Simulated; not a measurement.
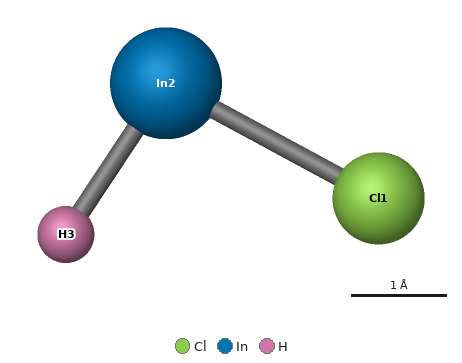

Fig. 1: The structure as given in the input (ball-and-stick view, seen on its broad side; atoms are numbered from 1 in the order of the input). Sticks mark near contacts.

**Run report: InHCl (charge −1), single-point calculation**

System: InHCl, charge −1.
Method: CCSD(T)/def2-TZVPP, RHF, core potentials def2-TZVPP.

The geometry was optimised with PBE0/def2-SVP.

**The input**
```yaml
crystal:
  periodic: [false, false, false]
  atoms:
    - {symbol: Cl, position_ang: [-1.642692, 0.258677, -0.878736]}
    - {symbol: In, position_ang: [0.545407, 0.753557, 0.384497]}
    - {symbol: H, position_ang: [1.086385, -1.076934, 0.481039]}
basis:
  gaussian:
    orbitals: def2-TZVPP
total_charge: -1
correlation:
  method: ccsd_t
  frozen_orbitals: {Cl: 5, H: 0, In: 4}
scf:
  omitted_lower_state_checks: [cluster_reference, increment]
```

Run on 1 thread of Arm Neoverse V2, 24 GiB of memory available, shared host.

Launch command:
```bash
dft run job.yaml --threads 1 --pin off --max-ram 3480MiB --events-out events.jsonl --progress --plain --runs-dir runs
```

**Log**
```
Functional definition: HF
  name "HF"
  exchange = exact_x
  correlation = 0
these checks for a lower state are left out or cut short: cluster_reference, increment
806 factors; integrals over basis functions are off by at most 9.3e-4 eV
mean field evaluation 1: about -17669.9507 eV, gradient 1.3e1 eV
mean field evaluation 2: about -17669.9840 eV, gradient 1.3e1 eV
mean field evaluation 4: about -17670.5214 eV, gradient 1.3e0 eV
mean field evaluation 8: about -17670.5373 eV, gradient 1.6e-4 eV
mean field -17670.53726585 eV, -649.3802669995 hartree, gradient 3.7e-6 eV, S^2 0.000000; 0 other end points of the search recorded, 0 dependent functions left out; unrestricted orbitals would lower it
9 core orbitals not correlated: weight in the atoms' cores, before any rotation towards them, 1.000 or more for the frozen orbitals, at most 0.000 for the correlated occupied ones
reference -17670.53726585 eV, -649.3802669995 hartree; 11, 11 occupied and 86, 86 virtual orbitals, 806 factors
second order -13.13756596 eV of doubles, -0.00000000 eV of singles
cycle   1  -13.22309614 eV  change   -8.6e-2 eV  update   9.3e-2
cycle   2  -13.57964319 eV  change   -3.6e-1 eV  update   2.7e-2
cycle   3  -13.62301953 eV  change   -4.3e-2 eV  update   1.4e-2
cycle   4  -13.61486610 eV  change    8.2e-3 eV  update   4.3e-3
cycle   5  -13.61285405 eV  change    2.0e-3 eV  update   1.9e-3
cycle   6  -13.61324439 eV  change   -3.9e-4 eV  update   7.2e-4
cycle   7  -13.61316170 eV  change    8.3e-5 eV  update   2.8e-4
cycle   8  -13.61318331 eV  change   -2.2e-5 eV  update   1.1e-4
cycle   9  -13.61319435 eV  change   -1.1e-5 eV  update   3.7e-5
cycle  10  -13.61317612 eV  change    1.8e-5 eV  update   1.2e-5
perturbative correction -0.46281964 eV, -0.0170083081 hartree
Total energy: -17684.61326161 eV, -649.8975503027 hartree
Checks for a lower state left out: cluster_reference, increment
```

**Results in brief**

- outcome: converged
- total energy: −649.897550 hartree
- SCF energy: −649.380267 hartree
- MP2 energy: −649.863064 hartree
- CCSD energy: −649.880542 hartree
- correlation energy: −0.517283 hartree
- (T) correction: −0.017008 hartree
- basis functions: 106
- T1 diagnostic: 0.016
- SCF solution under orbital rotations: stable within restricted orbitals
- wall time: 4.5 s
- peak memory: 0.33 GiB
